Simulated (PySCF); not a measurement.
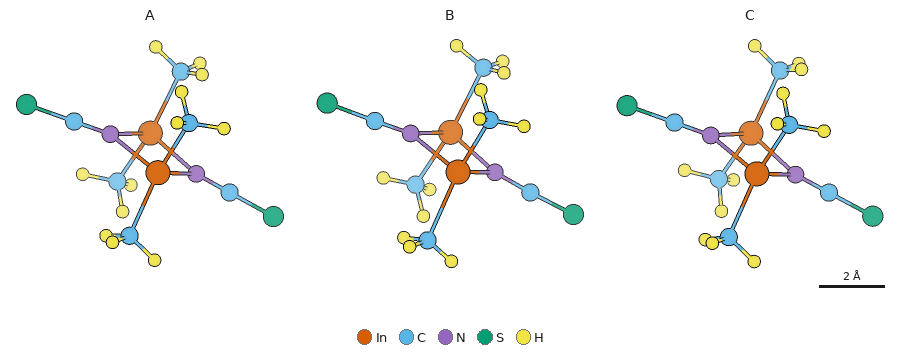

3 geometries from one relaxation of C$_{6}$H$_{12}$In$_{2}$N$_{2}$S$_{2}$, in shuffled order. A ball-and-stick model, seen from a free direction.

The start comes from GFN2-xTB. Its atoms were then displaced at random by about 0.03 Å.

The calculation used PBE0-D3(BJ)/def2-SVP geometry optimisation, gas phase (PySCF 2.14.0, density-fitted response routines). 

Question: Order the frames from highest to lowest energy.

Answer: B, A, C. They are steps 0, 2, 9, at +31.7 kcal/mol, +0.90 kcal/mol relative to the last. Over 9 geometry steps the energy falls by 31.7 kcal/mol. The largest move after the best rigid fit is that of an H atom, 0.36 Å. Largest moves by element: H 0.36 Å, C 0.26 Å, In 0.15 Å, N 0.11 Å, S 0.08 Å. Some distances before and after: C–In 2.317 → 2.143 Å, C–In 2.267 → 2.142 Å, C–In 2.246 → 2.142 Å, C–H 1.003 → 1.100 Å. Bond angles that change, for instance: C–In–C 157.3° → 145.0°, H–C–H 117.9° → 109.1°, In–C–H 103.0° → 109.6°. The run took 3.3 min on 2 threads of AMD EPYC 9R45 96-Core Processor (shared host).
